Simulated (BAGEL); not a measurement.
# [C3H7]+ (SMILES C[CH+]C): HF/6-31G(d) (density fitting with qzvpp-jkfit, spherical functions)

Aim: the energy change on altering one bond length of [C3H7]+ at HF/6-31G* (density fitting with qzvpp-jkfit, spherical functions), from 2 runs. 

Program for the calculation: BAGEL 1.2.2.

5 further runs of the same task are left out: 4 that didn't finish, 1 set aside as unsound or not needed. Runs told in other sessions of the task aren't counted.

**1. Starting point**

[C3H7]+: 10 atoms, total charge +1, spin state singlet. SMILES: `C[CH+]C`. Geometry: relaxed at PBE0-D4/def2-TZVP.

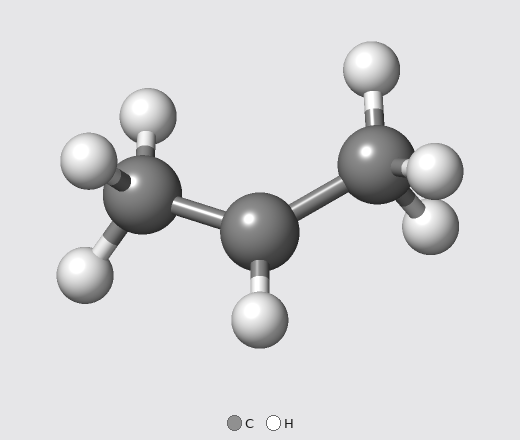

The structure, seen from a chosen angle (carbon grey, hydrogen white).

**2. A single-point energy at HF/6-31G(d) (density fitting with qzvpp-jkfit, spherical functions)**

The input, calc.json:

```json
{ "bagel": [

{
  "title": "molecule",
  "basis": "6-31gs.json",
  "df_basis": "qzvpp-jkfit",
  "angstrom": true,
  "geometry": [
    { "atom": "C", "xyz": [   -0.816200,    0.873400,   -0.464500 ] },
    { "atom": "C", "xyz": [    0.173500,   -0.154700,   -0.422500 ] },
    { "atom": "C", "xyz": [    0.696200,   -0.765000,    0.757600 ] },
    { "atom": "H", "xyz": [   -1.706300,    0.291700,   -0.812700 ] },
    { "atom": "H", "xyz": [   -0.666300,    1.585500,   -1.282300 ] },
    { "atom": "H", "xyz": [   -1.064400,    1.329300,    0.491900 ] },
    { "atom": "H", "xyz": [    0.566100,   -0.506600,   -1.379700 ] },
    { "atom": "H", "xyz": [    0.930700,   -1.826500,    0.627300 ] },
    { "atom": "H", "xyz": [    0.174400,   -0.528000,    1.682600 ] },
    { "atom": "H", "xyz": [    1.712300,   -0.299100,    0.802300 ] }
  ]
},
{ "title": "hf", "charge": 1 },
{ "title": "print", "file": "orbitals.molden", "orbitals": true }

]}
```

The basis set 6-31G* is read from a file made from the Basis Set Exchange's data (not shown).

On the command line:

```
$ BAGEL_NUM_THREADS=1 BAGEL calc.json > calc.out
```

The program printed:

```text
* using 1 threads per process

  ===============================================================
  ===============================================================

  *** Geometry ***

  { "atom" : "C", "xyz" : [     -1.542394,      1.650487,     -0.877778 ] },
  { "atom" : "C", "xyz" : [      0.327867,     -0.292341,     -0.798409 ] },
  { "atom" : "C", "xyz" : [      1.315627,     -1.445640,      1.431657 ] },
  { "atom" : "H", "xyz" : [     -3.224440,      0.551233,     -1.535780 ] },
  { "atom" : "H", "xyz" : [     -1.259125,      2.996161,     -2.423196 ] },
  { "atom" : "H", "xyz" : [     -2.011424,      2.512013,      0.929556 ] },
  { "atom" : "H", "xyz" : [      1.069774,     -0.957335,     -2.607255 ] },
  { "atom" : "H", "xyz" : [      1.758768,     -3.451585,      1.185425 ] },
  { "atom" : "H", "xyz" : [      0.329568,     -0.997775,      3.179653 ] },
  { "atom" : "H", "xyz" : [      3.235778,     -0.565217,      1.516127 ] },

  Number of auxiliary basis functions:      351

  Since a DF basis is specified, we compute 2- and 3-index integrals:
    o Being stored without compression. Storage requirement is 0.009 GB

  Number of basis functions:       56
  Number of electrons      :       25

    * METHOD: MOLECULE                             0.08

  *** RHF ***

  === Nuclear Repulsion ===
    77.1491725434

      * DIIS with orbital gradients will be used.

  === RHF iteration (6-31gs.json) ===
      0       -117.30088004          0.01599790           0.01
      1       -117.37105993          0.00494137           0.01
      2       -117.37733121          0.00176445           0.01
      3       -117.37829386          0.00036844           0.01
      4       -117.37835849          0.00010691           0.01
      5       -117.37836350          0.00002290           0.01
      6       -117.37836371          0.00000534           0.01
      7       -117.37836373          0.00000166           0.01
      8       -117.37836373          0.00000071           0.01
      9       -117.37836373          0.00000021           0.01
     10       -117.37836373          0.00000007           0.01
     11       -117.37836373          0.00000002           0.01
     12       -117.37836373          0.00000001           0.01
    * SCF iteration converged.

    * Permanent dipole moment:
           (   -0.158425,     0.142929,     0.387479) a.u.

    * METHOD: HF                                   0.17

    * METHOD: PRINT                                0.01

  ===============================================================
```

Wall time 0.4 s (1 thread of Arm Neoverse V2, shared host).

**3. The distorted shape**

The input, hf.json:

```json
{ "bagel": [

{
  "title": "molecule",
  "basis": "6-31gs.json",
  "df_basis": "qzvpp-jkfit",
  "angstrom": true,
  "geometry": [
    { "atom": "C", "xyz": [      -0.886542,       1.191814,      -0.425414 ] },
    { "atom": "C", "xyz": [       0.103158,       0.163714,      -0.383414 ] },
    { "atom": "C", "xyz": [       0.625858,      -0.446586,       0.796686 ] },
    { "atom": "H", "xyz": [      -1.776642,       0.610114,      -0.773614 ] },
    { "atom": "H", "xyz": [      -0.736642,       1.903914,      -1.243214 ] },
    { "atom": "H", "xyz": [      -1.134742,       1.647714,       0.530986 ] },
    { "atom": "H", "xyz": [       0.495758,      -0.188186,      -1.340614 ] },
    { "atom": "H", "xyz": [       0.930700,      -1.826500,       0.627300 ] },
    { "atom": "H", "xyz": [       0.104058,      -0.209586,       1.721686 ] },
    { "atom": "H", "xyz": [       1.641958,       0.019314,       0.841386 ] }
  ]
},

{
  "title": "hf",
  "charge": 1
},

{
  "title": "print",
  "file": "orbitals.molden",
  "orbitals": true
}

]}
```

The basis set 6-31G* is read from a file made from the Basis Set Exchange's data (not shown).

On the command line:

```
$ BAGEL_NUM_THREADS=1 BAGEL hf.json > hf.out
```

The program printed:

```text
* using 1 threads per process

  ===============================================================
  ===============================================================

  *** Geometry ***

  { "atom" : "C", "xyz" : [     -1.675322,      2.252202,     -0.803916 ] },
  { "atom" : "C", "xyz" : [      0.194940,      0.309375,     -0.724547 ] },
  { "atom" : "C", "xyz" : [      1.182700,     -0.843925,      1.505518 ] },
  { "atom" : "H", "xyz" : [     -3.357367,      1.152948,     -1.461919 ] },
  { "atom" : "H", "xyz" : [     -1.392052,      3.597876,     -2.349334 ] },
  { "atom" : "H", "xyz" : [     -2.144352,      3.113728,      1.003418 ] },
  { "atom" : "H", "xyz" : [      0.936847,     -0.355620,     -2.533393 ] },
  { "atom" : "H", "xyz" : [      1.758768,     -3.451585,      1.185425 ] },
  { "atom" : "H", "xyz" : [      0.196641,     -0.396060,      3.253515 ] },
  { "atom" : "H", "xyz" : [      3.102851,      0.036498,      1.589989 ] },

  Number of auxiliary basis functions:      351

  Since a DF basis is specified, we compute 2- and 3-index integrals:
    o Being stored without compression. Storage requirement is 0.009 GB

  Number of basis functions:       56
  Number of electrons      :       25

    * METHOD: MOLECULE                             0.08

  *** RHF ***

  === Nuclear Repulsion ===
    76.1204214360

      * DIIS with orbital gradients will be used.

  === RHF iteration (6-31gs.json) ===
      0       -117.25968910          0.01553939           0.01
      1       -117.32749056          0.00470913           0.01
      2       -117.33359260          0.00171784           0.01
      3       -117.33451572          0.00035865           0.01
      4       -117.33458137          0.00009537           0.01
      5       -117.33458551          0.00002273           0.01
      6       -117.33458573          0.00000619           0.01
      7       -117.33458575          0.00000192           0.01
      8       -117.33458576          0.00000084           0.01
      9       -117.33458576          0.00000031           0.01
     10       -117.33458576          0.00000011           0.01
     11       -117.33458576          0.00000003           0.01
     12       -117.33458576          0.00000001           0.01
     13       -117.33458576          0.00000000           0.01
    * SCF iteration converged.

    * Permanent dipole moment:
           (   -0.177820,     0.194253,     0.368911) a.u.

    * METHOD: HF                                   0.18

    * METHOD: PRINT                                0.01

  ===============================================================
```

Wall time 0.4 s (1 thread of Arm Neoverse V2, shared host).

**4. Summary of results**

At HF/6-31G* (density fitting with qzvpp-jkfit, spherical functions):

```
                                                         quantity          value
                                        first shape: total energy  -117.37836 Eh
                                         first shape: HOMO energy      -20.54 eV
                                         first shape: LUMO energy       -4.82 eV
                                       first shape: HOMO–LUMO gap       15.71 eV
                                    distorted shape: total energy  -117.33459 Eh
                                     distorted shape: HOMO energy      -19.06 eV
                                     distorted shape: LUMO energy       -4.89 eV
                                   distorted shape: HOMO–LUMO gap       14.17 eV
energy change with the C3–H8 bond stretched from 1.095 to 1.423 Å       1.191 eV
```

**Reading.** With the C3–H8 bond stretched from 1.095 to 1.423 Å the energy rises by 1.19 eV (115 kJ/mol). The first shape isn't relaxed at this level, so the change isn't measured from a minimum.
